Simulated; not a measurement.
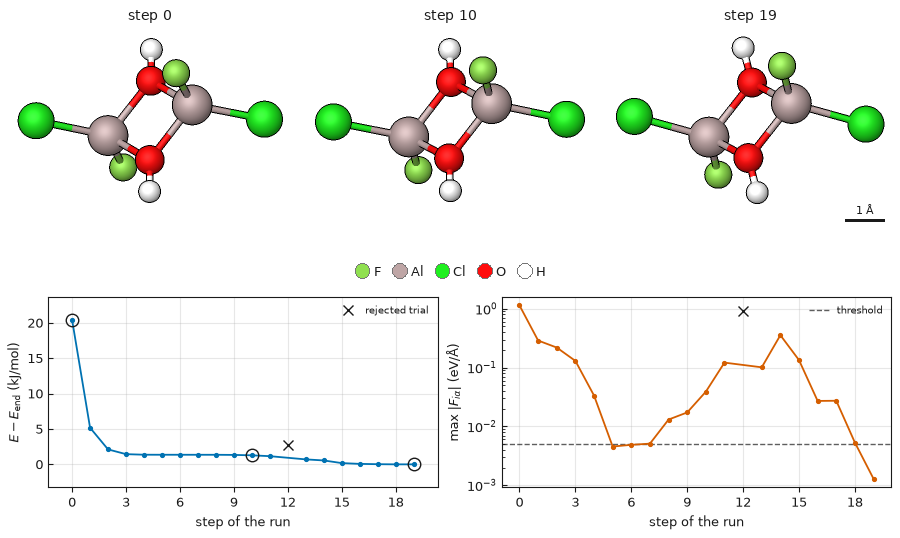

Frames of a relaxation of Al2H2O2Cl2F2, marked on the history of the run. The picture is a ball-and-stick view, seen at a tilt.

The start comes from GFN2-xTB.

Computed with RKS PBE0-D4/def2-TZVP. (force threshold 0.005 eV/Å; at most 150 steps)

**What happens along the run?**

The largest move after the best rigid fit is that of an H atom, 0.34 Å. By element the largest moves are H 0.34 Å, F 0.25 Å, Cl 0.21 Å, O 0.08 Å, Al 0.06 Å. Near-neighbour distances that change, for instance: Al–Cl 2.015 → 2.085 Å, Al–F 1.649 → 1.643 Å. Bond angles that change, for instance: F–Al–O 106.1° → 114.3°, F–Al–Cl 124.6° → 118.3°, Al–O–H 131.7° → 125.9°. The energy falls by 20.4 kJ/mol in 18 accepted moves (19 points after the start). Largest force component: 1.1 eV/Å at the start, 0.0013 eV/Å at the end. The line search rejected the trial step at point 12 of the run, counted from 0. The forces were under the threshold at step 5 (counted from 0), but the run went on from there. The run took 3.1 min on 4 threads of Arm Neoverse V1 (shared host). From step 0 to 10: an F atom moves most (0.20 Å), energy −19.1 kJ/mol. From step 10 to 19: an H atom moves most (0.27 Å), energy −1.28 kJ/mol.
